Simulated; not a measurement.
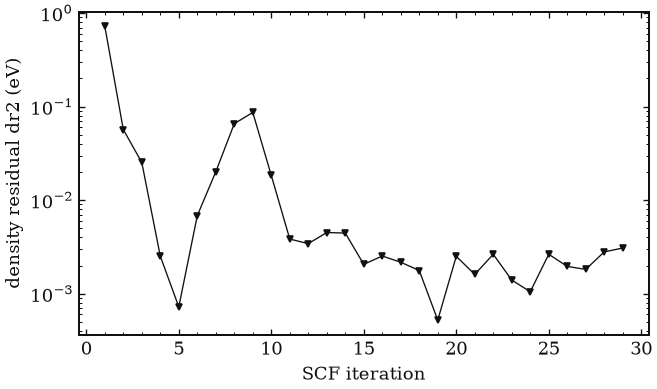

The plot shows the SCF iterations of a calculation: density residual dr2. dr2 is the charge part; the magnetisation has a residual of its own.

OsI3 (4 atoms in the cell), run with an electronic-structure code.

```
crystal:
  lattice:
    - [5.5370319512, 0.0, 0.0]
    - [0.0, 5.5370319512, 0.0]
    - [0.0, 0.0, 5.5370319512]
  atoms:
    - { symbol: Os, position: [0.0, 0.0, 0.0], spin: 1.0 }
    - { symbol: I, position: [0.5, 0.0, 0.0] }
    - { symbol: I, position: [0.0, 0.0, 0.5] }
    - { symbol: I, position: [0.0, 0.5, 0.0] }
basis:
  ecutwfc: 420
  ecutrho_ratio: 4
kpoints:
  mp_grid: { grid: [6, 6, 6] }
hamiltonian:
  xc: r2scan
  hubbard: { sites: [{ species: Os, l: d, u_eff: 2.0 }] }
scf:
  occupations: { method: gaussian, width: 0.05 }
output:
  forces: true
  stress: true
magnetization:
  spin_polarized: true
```

Command:
```bash
dft run input.yaml --threads 2 --pin off --max-ram 2662MiB --backend cpu --events-out ev --progress --plain --runs-dir out
```

### How did this run end?

It was still iterating, at step 29, when the time limit ended it. After 1 sharp jump up on the way, the residual stalls around 3 × 10⁻³ from about step 11 on. The program keeps the magnetisation out of the quasi-Newton mixer until iteration 9 and then restarts the mixer with it.

### Read the residual at the first and at the last step drawn.

It starts near 0.7 and ends near 3 × 10⁻³ eV.

Time and hardware: the run behind this (4 atoms in its input) was stopped at its time limit after 37 s of wall time on 2 threads of Arm Neoverse V2, with a peak memory of 0.81 GiB. The host was shared, so the time is rough. The program was a development build.
